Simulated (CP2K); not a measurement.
# Near-edge X-ray absorption of 2-cyanopyrrole by TDDFT, part 3 of 3

Wanted: line positions and strengths at the C K edge of 2-cyanopyrrole.

CP2K 2026.2; core excitations of 2-cyanopyrrole by linear-response TDDFT with core-valence separation.

So far. Step 2 (Relaxing the start structure): The optimisation converged. Bond lengths (Å): N1–C2 1.169, C2–C3 1.409, C3–C4 1.396, C3–N7 1.388, C4–C5 1.414, C5–C6 1.389, C6–N7 1.370, N–H 1.013, C–H 1.084. Step 4 (GW2X correction, C K edge): Against PBEh(45%) in aug-cc-pVDZ, the leading lines move by +6.37 eV (C2, to 288.67), +5.35 eV (C3, to 288.36), +5.68 eV (C4, to 287.31), +5.79 eV (C5, to 288.13) and +5.61 eV (C6, to 287.98).

### Step 7. Full TDDFT, C K edge

Level of this step: core excitations by linear-response TDDFT with core-valence separation, all-electron GAPW, PBEh(45%) (CP2K).

Changed: the Tamm–Dancoff approximation dropped. The orbitals of the earlier run with this functional and basis are copied in, so most of the SCF is skipped.

run.inp

```
&GLOBAL
  PROJECT mol
  RUN_TYPE ENERGY
  PRINT_LEVEL LOW
  PREFERRED_DIAG_LIBRARY SCALAPACK
&END GLOBAL
&FORCE_EVAL
  &DFT
    BASIS_SET_FILE_NAME EMSL_BASIS_SETS
    POTENTIAL_FILE_NAME POTENTIAL
    AUTO_BASIS RI_XAS MEDIUM
    CHARGE 0
    &MGRID
      CUTOFF 300
      REL_CUTOFF 50
      NGRIDS 5
    &END MGRID
    &QS
      METHOD GAPW
    &END QS
    &POISSON
      PERIODIC NONE
      PSOLVER WAVELET
    &END POISSON
    &SCF
      SCF_GUESS RESTART
      EPS_SCF 1.0E-07
      MAX_SCF 60
    &END SCF
    &XC
      &XC_FUNCTIONAL
        &HYB_GGA_XC_PBEH
          _BETA 0.45
        &END HYB_GGA_XC_PBEH
      &END XC_FUNCTIONAL
      &HF
        FRACTION 0.45
        &MEMORY
          MAX_MEMORY 4800
        &END MEMORY
      &END HF
    &END XC
    &XAS_TDP
      &DONOR_STATES
        DEFINE_EXCITED BY_INDEX
        ATOM_LIST 2 3 4 5 6
        STATE_TYPES 1s 1s 1s 1s 1s
        N_SEARCH 7
        LOCALIZE
      &END DONOR_STATES
      TAMM_DANCOFF F
      N_EXCITED 30
      GRID C 150 200
      &KERNEL
        RI_REGION 3
        &XC_FUNCTIONAL
          &HYB_GGA_XC_PBEH
            _BETA 0.45
          &END HYB_GGA_XC_PBEH
        &END XC_FUNCTIONAL
        &EXACT_EXCHANGE
          FRACTION 0.45
        &END EXACT_EXCHANGE
      &END KERNEL
    &END XAS_TDP
    &LOCALIZE
    &END LOCALIZE
  &END DFT
  &SUBSYS
    &CELL
      ABC 14 14 14
      PERIODIC NONE
    &END CELL
    &TOPOLOGY
      &CENTER_COORDINATES
      &END CENTER_COORDINATES
    &END TOPOLOGY
    &COORD
      N     3.341789   -0.448412    0.312332
      C     2.194815   -0.252581    0.196070
      C     0.810377   -0.026118    0.060290
      C     0.088908    1.162860   -0.057582
      C    -1.279932    0.817901   -0.146480
      C    -1.371312   -0.566615   -0.083077
      N    -0.103625   -1.070228    0.041398
      H     0.525243    2.154823   -0.075677
      H    -2.116016    1.500957   -0.245548
      H    -2.233481   -1.222413   -0.116670
      H     0.143235   -2.050174    0.114943
    &END COORD
    &KIND N
      BASIS_SET aug-cc-pVDZ
      POTENTIAL ALL
    &END KIND
    &KIND C
      BASIS_SET aug-cc-pVDZ
      POTENTIAL ALL
    &END KIND
    &KIND H
      BASIS_SET aug-cc-pVDZ
      POTENTIAL ALL
    &END KIND
  &END SUBSYS
&END FORCE_EVAL
```

On the command line:

```console
> OMP_NUM_THREADS=2 cp2k.psmp -i run.inp -o run.out
```

Numbers of over 12 decimals in the logs are rounded to 6 here.

Log:

```text
 [... SCF ...]
 Total energy:                                              -302.118445
 [...]
  # Start of calculations for donor state of type 1s for atom   4 of kind C
    The following localized MO(s) have been associated with the donor state(s)
    based on the overlap with the components of a minimal STO basis:
                                             Spin   MO index     overlap(sum)
                                                1          6          0.97847
[...]
Mulliken population analysis retricted to the associated MO(s) yields:
                                                  Spin  MO index     charge
                                                     1         3      0.986
    Calculations done:
    First singlet XAS excitation energy (eV):                283.006006
  !===========================================================================!
  !     End of TDDFPT driven X-rays absorption spectroscopy calculations      !
  !===========================================================================!
 ENERGY| Total FORCE_EVAL ( QS ) energy [hartree]           -302.118445
```

Run time: 46 s. Hardware: 2 threads of Arm Neoverse V1, shared host; peak memory 2.3 GiB; 83 s of CPU time.

Against PBEh(45%) in aug-cc-pVDZ, the leading lines move by -0.01 eV (C2, to 282.29), 0.00 eV (C3, to 283.01), 0.00 eV (C4, to 281.63), 0.00 eV (C5, to 282.34) and 0.00 eV (C6, to 282.37).

### Step 8. A changed run, C K edge

In this try the input is made faulty on purpose, to show what that does.

run.inp

```
&GLOBAL
  PROJECT mol
  RUN_TYPE ENERGY
  PRINT_LEVEL LOW
  PREFERRED_DIAG_LIBRARY SCALAPACK
&END GLOBAL
&FORCE_EVAL
  &DFT
    BASIS_SET_FILE_NAME EMSL_BASIS_SETS
    POTENTIAL_FILE_NAME POTENTIAL
    AUTO_BASIS RI_XAS MEDIUM
    CHARGE 0
    &MGRID
      CUTOFF 60
      REL_CUTOFF 50
      NGRIDS 5
    &END MGRID
    &QS
      METHOD GAPW
    &END QS
    &POISSON
      PERIODIC NONE
      PSOLVER WAVELET
    &END POISSON
    &SCF
      SCF_GUESS ATOMIC
      EPS_SCF 1.0E-07
      MAX_SCF 60
    &END SCF
    &XC
      &XC_FUNCTIONAL
        &HYB_GGA_XC_PBEH
          _BETA 0.45
        &END HYB_GGA_XC_PBEH
      &END XC_FUNCTIONAL
      &HF
        FRACTION 0.45
        &MEMORY
          MAX_MEMORY 4800
        &END MEMORY
      &END HF
    &END XC
    &XAS_TDP
      &DONOR_STATES
        DEFINE_EXCITED BY_INDEX
        ATOM_LIST 2 3 4 5 6
        STATE_TYPES 1s 1s 1s 1s 1s
        N_SEARCH 7
        LOCALIZE
      &END DONOR_STATES
      TAMM_DANCOFF T
      N_EXCITED 30
      GRID C 150 200
      &KERNEL
        RI_REGION 3
        &XC_FUNCTIONAL
          &HYB_GGA_XC_PBEH
            _BETA 0.45
          &END HYB_GGA_XC_PBEH
        &END XC_FUNCTIONAL
        &EXACT_EXCHANGE
          FRACTION 0.45
        &END EXACT_EXCHANGE
      &END KERNEL
    &END XAS_TDP
    &LOCALIZE
    &END LOCALIZE
  &END DFT
  &SUBSYS
    &CELL
      ABC 14 14 14
      PERIODIC NONE
    &END CELL
    &TOPOLOGY
      &CENTER_COORDINATES
      &END CENTER_COORDINATES
    &END TOPOLOGY
    &COORD
      N     3.341789   -0.448412    0.312332
      C     2.194815   -0.252581    0.196070
      C     0.810377   -0.026118    0.060290
      C     0.088908    1.162860   -0.057582
      C    -1.279932    0.817901   -0.146480
      C    -1.371312   -0.566615   -0.083077
      N    -0.103625   -1.070228    0.041398
      H     0.525243    2.154823   -0.075677
      H    -2.116016    1.500957   -0.245548
      H    -2.233481   -1.222413   -0.116670
      H     0.143235   -2.050174    0.114943
    &END COORD
    &KIND N
      BASIS_SET aug-cc-pVDZ
      POTENTIAL ALL
    &END KIND
    &KIND C
      BASIS_SET aug-cc-pVDZ
      POTENTIAL ALL
    &END KIND
    &KIND H
      BASIS_SET aug-cc-pVDZ
      POTENTIAL ALL
    &END KIND
  &END SUBSYS
&END FORCE_EVAL
```

Log:

```text
 [... SCF ...]
 Total energy:                                              -303.470649
 [...]
  # Start of calculations for donor state of type 1s for atom   4 of kind C
    The following localized MO(s) have been associated with the donor state(s)
    based on the overlap with the components of a minimal STO basis:
                                             Spin   MO index     overlap(sum)
                                                1          7          0.96408
[...]
Mulliken population analysis retricted to the associated MO(s) yields:
                                                  Spin  MO index     charge
                                                     1         5      0.988
    Calculations done:
    First singlet XAS excitation energy (eV):                281.545870
  !===========================================================================!
  !     End of TDDFPT driven X-rays absorption spectroscopy calculations      !
  !===========================================================================!
 ENERGY| Total FORCE_EVAL ( QS ) energy [hartree]           -303.470649
```

The job ended after 72 s (2 threads; peak memory 1.5 GiB; 2.2 min of CPU time).

The input has a fault: the plane-wave cutoff is far too low. Against PBEh(45%) in aug-cc-pVDZ, the leading lines move by -3.87 eV (C2, to 278.43), -1.46 eV (C3, to 281.55), -5.64 eV (C4, to 275.99), +2.68 eV (C5, to 285.02) and +1.24 eV (C6, to 283.61); the strength of C2's goes from 0.0930 to 0.0522. The next line of C2 over the strength cut lies 0.16 eV higher, against 4.09.

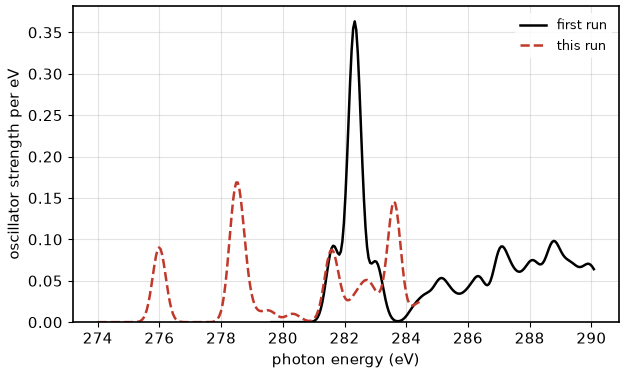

This run beside the first.

### Step 9. The C K edge level by level

```
           level  exact exchange (%)  C2 (eV)  C3 (eV)  C4 (eV)  C5 (eV)  C6 (eV)
       PBEh(45%)                  45   282.30   283.01   281.63   282.34   282.37
       PBEh(60%)                  60   286.17   287.22   285.69   286.37   286.35
PBEh(45%) + GW2X                  45   288.67   288.36   287.31   288.13   287.98
```

Leading lines.

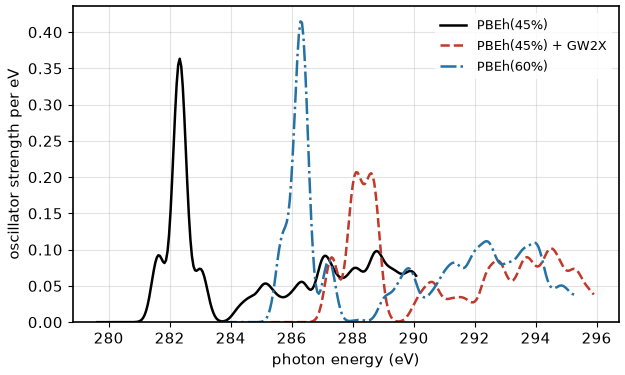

The spectrum at each level.

### Step 10. Summary of results

```
C 1s ionisation energy, PBEh(45%) + GW2X  : C2 293.72, C3 293.28, C4 292.27, C5 292.11 and C6 293.11 eV
C K edge, leading lines, PBEh(45%) + GW2X : C2 288.67 eV, C3 288.36 eV, C4 287.31 eV, C5 288.13 eV and C6 287.98 eV
```

At the C K edge the leading line of C2 moves from 282.3 eV (PBEh(45%)) to 286.2 eV (PBEh(60%)); with GW2X it lies at 288.7 eV (PBEh(45%)). At PBEh(45%) + GW2X the leading lines run from C4 (bonded to 2 C and H) to C2 (bonded to C and N) over 1.36 eV. Lines are vertical, at one geometry, with no vibrational structure. GW2X ionisation energies and lines can be off by 1 to 2 eV either way, and a good line position may hide errors that cancel. These values hold no scalar relativity, about 0.1 eV for C 1s. Rydberg lines, and the discretised continuum above threshold, depend on the basis and the box.

[Banner, clock and machine lines of the logs are left out without a mark of their own.]

[Logs are printed without paths, hosts, clocks, repeated set-up lines and the standing remarks that a program may print on its own settings, such as how far it seeks lower states.]

[Hosts, paths, dates, database ids (printed as entryN), source tags and the programs' standing remarks are cut or masked in the printed files.]
